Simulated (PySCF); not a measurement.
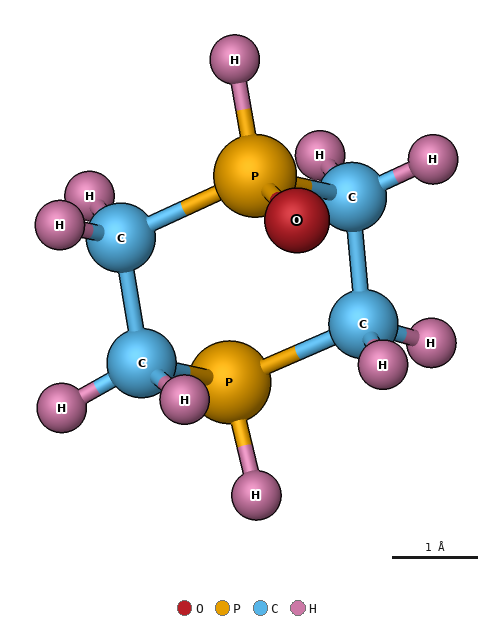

**Figure 1.** The structure as given in the input (ball-and-stick view, seen at a tilt). Bond lengths as drawn: C–C 1.53 Å, C–H 1.09 to 1.10 Å, C–P 1.83 to 1.86 Å, H–P 1.40 Å and O–P 1.46 Å.

Excited-state calculation of C$_{4}$H$_{10}$OP$_{2}$

System: C$_{4}$H$_{10}$OP$_{2}$, SMILES O=[PH]1CCPCC1.
Method: TDDFT CAM-B3LYP/def2-SVPD, vertical, gas phase, core orbitals frozen in the response (PySCF 2.14.0).

The geometry comes from this level: GFN2-xTB.

The program's output:
```
coarse grid: 14880 points
cycle   1  E = -915.6120469583  dE =  1.217e+00  |g| = 8.979e-01  |ddm| = 5.972e+00
cycle   2  E = -915.2800523774  dE =  3.320e-01  |g| = 1.589e+00  |ddm| = 2.305e+00
cycle   3  E = -915.7820649599  dE = -5.020e-01  |g| = 8.978e-02  |ddm| = 1.428e+00
cycle   4  E = -915.7833829917  dE = -1.318e-03  |g| = 5.790e-02  |ddm| = 2.163e-01
cycle   5  E = -915.7842334588  dE = -8.505e-04  |g| = 6.369e-03  |ddm| = 9.006e-02
cycle   6  E = -915.7842445119  dE = -1.105e-05  |g| = 2.492e-03  |ddm| = 1.937e-02
cycle   7  E = -915.7842462511  dE = -1.739e-06  |g| = 4.952e-04  |ddm| = 6.205e-03
final grid: 133616 points
cycle   8  E = -915.9120620413  dE = -3.499e-05  |g| = 3.112e-03  |ddm| = 8.876e-02
cycle   9  E = -915.9120613621  dE =  6.792e-07  |g| = 3.767e-03  |ddm| = 1.156e-02
cycle  10  E = -915.9120644930  dE = -3.131e-06  |g| = 5.856e-04  |ddm| = 4.131e-03
cycle  11  E = -915.9120645496  dE = -5.652e-08  |g| = 2.423e-04  |ddm| = 8.576e-04
cycle  12  E = -915.9120645623  dE = -1.270e-08  |g| = 4.382e-05  |ddm| = 4.190e-04
cycle  13  E = -915.9120645628  dE = -5.839e-10  |g| = 9.304e-06  |ddm| = 1.242e-04
```

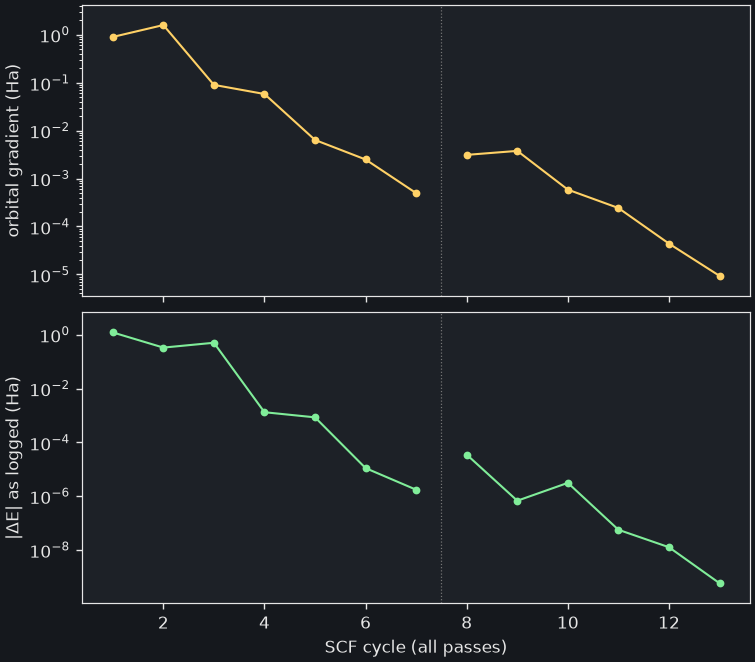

**Figure 2.** Convergence of the self-consistent field: orbital gradient and size of the energy change against the SCF cycle. The dotted line marks the change from a coarse to the final integration grid. The first 7 cycles use a coarse grid, the final grid takes over at cycle 8, and the field converges after 13 cycles in all.

```
converged SCF energy = -915.9120645628

Static polarisability (au): isotropic 93.053, principal 82.551 94.936 101.671

Singlet excitations
state   eV       nm        f      main configurations
  1   6.5502    189.3   0.04782   H->L 0.78, H->L+2 0.10
  2   6.6414    186.7   0.06665   H->L+1 0.84
  3   7.1829    172.6   0.08454   H->L+4 0.76
  4   7.3341    169.1   0.01519   H-1->L 0.75, H-1->L+4 0.10
  5   7.5331    164.6   0.03455   H-2->L 0.25, H-2->L+4 0.23, H->L+2 0.19
  6   7.5394    164.4   0.00122   H->L+2 0.56, H-2->L 0.15
  7   7.5900    163.4   0.00439   H-1->L+4 0.43, H-1->L+7 0.15, H-1->L 0.14
  8   7.8651    157.6   0.00106   H-1->L+2 0.42, H->L+3 0.28

Triplet excitations (Tamm-Dancoff, eV): 5.4055 5.5566 6.8104
```

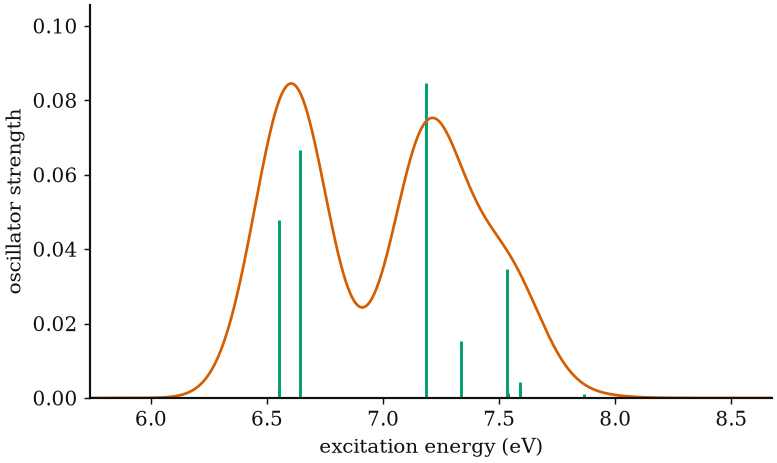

**Figure 3.** Computed excitations as sticks (degenerate states added up, dark ones marked on the axis), with a Gaussian envelope of 0.35 eV full width at half maximum, scaled to the tallest. Of the 8 states the lowest lies at 6.55 eV (f = 0.048); the strongest line is at 7.18 eV, or 173 nm (f = 0.085).

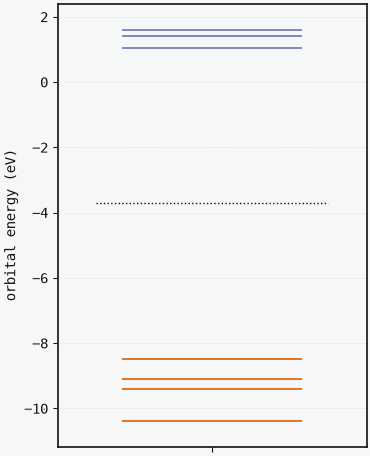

**Figure 4.** Orbital energies near the frontier; the dotted line parts filled from empty levels, and levels within 0.02 eV of each other stand side by side. Highest filled −8.48 eV, lowest empty 1.04 eV, 9.52 eV apart.

This output came from the following input.

Input:
```
{"job": {"kind": "uv", "xc": "CAM-B3LYP", "basis": "def2-SVPD", "nstates": 8, "ntriplets": 3}, "charge": 0, "multiplicity": 1}
O     -0.071047    -1.121168     2.092098
P     -0.278344    -1.338414     0.659513
C     -1.595850    -0.294047    -0.068544
C     -1.145185     1.156993     0.063855
P      0.269618     1.488057    -1.102968
C      1.546841     0.459260    -0.218234
C      1.208595    -1.020917    -0.362516
H     -0.651366    -2.642515     0.323873
H     -2.511012    -0.472554     0.504588
H     -1.770721    -0.562834    -1.111723
H     -1.960751     1.840877    -0.189623
H     -0.833634     1.349612     1.095802
H      0.645202     2.698007    -0.504814
H      1.573622     0.725829     0.843452
H      2.523562     0.679108    -0.659601
H      2.016847    -1.645829     0.029936
H      1.026623    -1.287435    -1.405004
```

The first line tells a small driver script what to run in PySCF; the rest is the geometry in Å.

Command:
```bash
OMP_NUM_THREADS=1 python <driver script> task.json out
```

Key numbers:

| quantity | value |
| --- | --- |
| outcome | converged |
| total energy | −915.912065 hartree |
| HOMO | −8.48 eV |
| LUMO | 1.04 eV |
| dipole moment | 2.96 D |
| mean polarisability | 93.05 a.u. |
| lowest singlet excitation | 6.55 eV |
| hardware | 1 CPU thread, shared host |
| wall time | 2.2 min |
| peak memory | 0.99 GiB |
